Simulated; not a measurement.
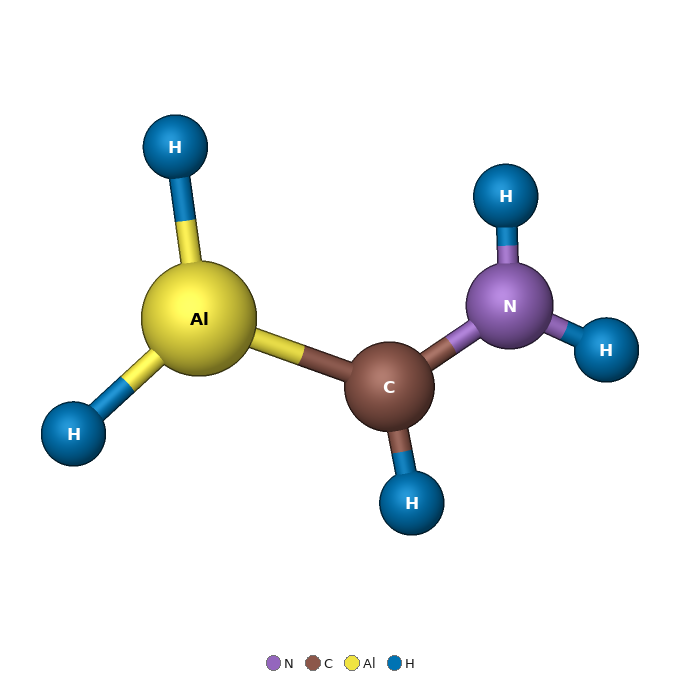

The species is neutral and a spin doublet. The computed structure is the end point of a PBE0-D4/def2-TZVP optimisation. No frequency run is at hand to confirm it as a minimum. Properties computed with UKS PBE0-D4/def2-TZVPP.

### Estimate the HOMO energy (Kohn–Sham orbital).

−4.70 eV.

### Estimate the ⟨S²⟩ of the determinant.

0.753.

### Estimate the dispersion correction.

−9.0 kJ/mol.

Time and hardware: a run of the PBE0-D4/def2-TZVPP calculation behind this (8 atoms in its input) took 2 s of wall time on 2 threads of Intel Xeon 6975P-C. The host was shared with other jobs. The program was a development build.
